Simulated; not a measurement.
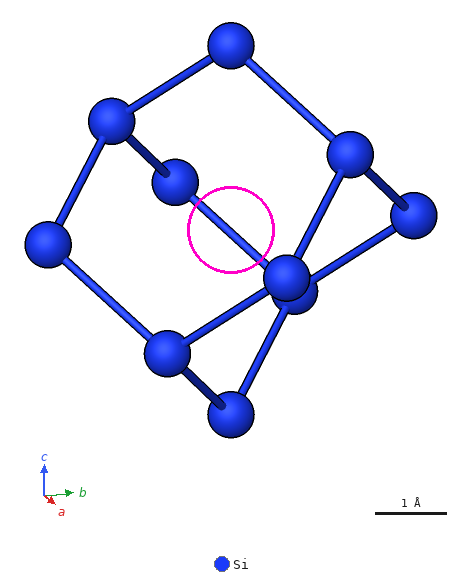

Perfect Si. The picture is a ball-and-stick view of the atoms within 3.8 Å of one point, seen slightly off an axis.

The calculation used DFT, PBEsol, PAW, plane waves. Settings: plane-wave cutoff 420 eV; k-point mesh 1 × 1 × 1; mesh shifted by (0.25, 0.25, 0.25); no spin polarisation. Fermi-Dirac smearing of 0.01 eV. A uniform background neutralises the charged cell. The axes drawn are those of the host's conventional cell.

An extra magnesium atom is put between the host's atoms (an interstitial) at the ringed place, in charge state +2. The supercell has 64 sites, and the atoms are relaxed at the host's cell.

Predict the relaxed surroundings of the defect.

The Mg atom starts with 10 Si at 2.35 to 2.72 Å around its place and ends with 10 Si at 2.50 to 2.77 Å. Of the host's atoms, a silicon atom moves furthest from its site, by 0.18 Å.

The relaxed defect, seen from the same direction:

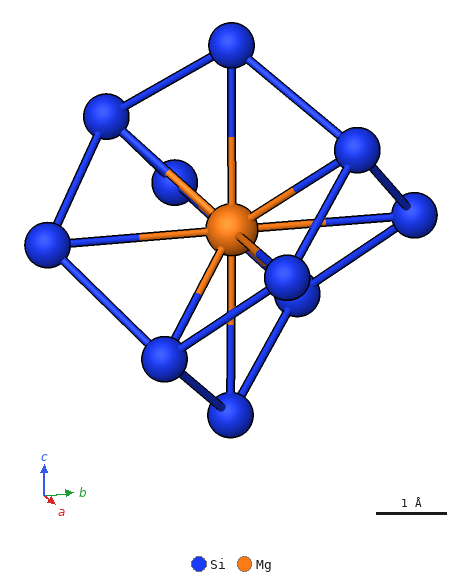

Limits of the set-up: the cell is charged, on a uniform background, and energies carry no finite-size correction.

The PBEsol relaxation behind this (65 atoms in its input) needed 5.5 s of wall time on one NVIDIA H100 GPU, with 4 threads of AMD EPYC 7R13. Launch command: `dft run in.yaml --threads 4 --pin off --max-ram 38950MiB --runs-dir r --events-out ev --progress --plain --backend cuda --devices 0, --max-vram 37GiB`. The machine was shared, so the time is rough. The program was a development build.
